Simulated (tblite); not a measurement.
## Frequency calculation, with input and output: C6H5N2O

C6H5N2O, multiplicity 2, computed with GFN2-xTB harmonic vibrations, gas phase (tblite 0.8.0).

It belongs to a series of runs on one base structure; here: H added to aryl C.

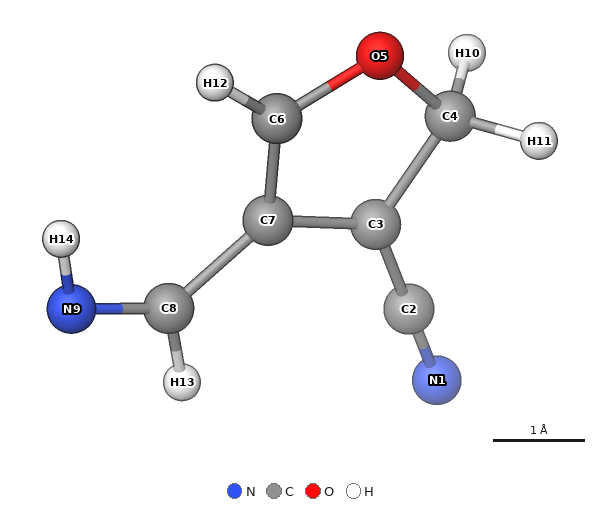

**Figure 1.** The structure (ball-and-stick view, seen at a tilt; atoms are numbered from 1 in the order of the input).

### Input file
```
{"job": {"kind": "ir", "xc": "GFN2-xTB", "basis": "xTB"}, "charge": 0, "multiplicity": 2}
N     -1.203025     2.279929    -2.080306
C     -1.000755     1.405993    -1.351966
C     -0.758773     0.365899    -0.485107
C     -1.788436    -0.612043    -0.005312
O     -1.084148    -1.493051     0.862063
C      0.196531    -1.105732     0.903453
C      0.464818    -0.001731     0.123780
C      1.742969     0.677371    -0.058265
N      2.855492     0.391567     0.454152
H     -2.239061    -1.198704    -0.818337
H     -2.605932    -0.137984     0.556089
H      0.846607    -1.691055     1.527242
H      1.714269     1.536741    -0.723041
H      2.858767    -0.417672     1.073389
```

The first line tells a small driver script what to run in tblite; the rest is the geometry in Å.

Command:
```bash
OMP_NUM_THREADS=1 python <driver script> task.json out
```

### What the program printed
```
mode    cm-1     km/mol
  1      76.5      0.10
  2     109.6      5.00
  3     120.6      5.53
  4     218.6      6.57
  5     218.9      5.21
  6     305.3     10.48
  7     427.7      3.14
  8     445.3     15.60
  9     516.1      2.95
 10     531.5      3.09
 11     577.2      3.38
 12     712.5     33.99
 13     742.3      9.98
 14     782.5     22.73
 15     826.8      3.00
 16     922.5      0.01
 17     976.0     58.66
 18    1056.4     11.74
 19    1074.4     43.01
 20    1104.9      4.47
 21    1127.7    153.18
 22    1161.2     43.30
 23    1195.1     46.19
 24    1251.6      8.29
 25    1299.3     56.06
 26    1343.9     50.23
 27    1417.7      2.79
 28    1428.6     17.26
 29    1502.0    177.59
 30    1699.7    171.65
 31    2280.9    235.69
 32    2856.7      9.48
 33    2899.9      7.53
 34    3014.4     15.73
 35    3145.6      2.93
 36    3325.5     17.78
```

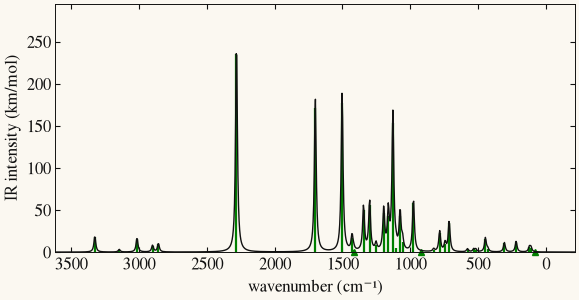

**Figure 2.** Harmonic infrared spectrum, unscaled: sticks (degenerate modes added up, dark ones marked on the axis) with a Lorentzian envelope of 16 cm⁻¹ full width, scaled to the tallest stick. 36 modes from 76 to 3326 cm⁻¹, none imaginary. The strongest line is at 2281 cm⁻¹ (236 km/mol).

### Key numbers

| quantity | value |
| --- | --- |
| outcome | converged |
| total energy | −685.2383 eV |
| zero-point energy | 61.0360 kcal/mol |
| hardware | 1 CPU thread, shared host |
| wall time | 1.2 s |
| peak memory | 0.18 GiB |

Hardware used: one thread of AMD EPYC. The machine was shared with other jobs.
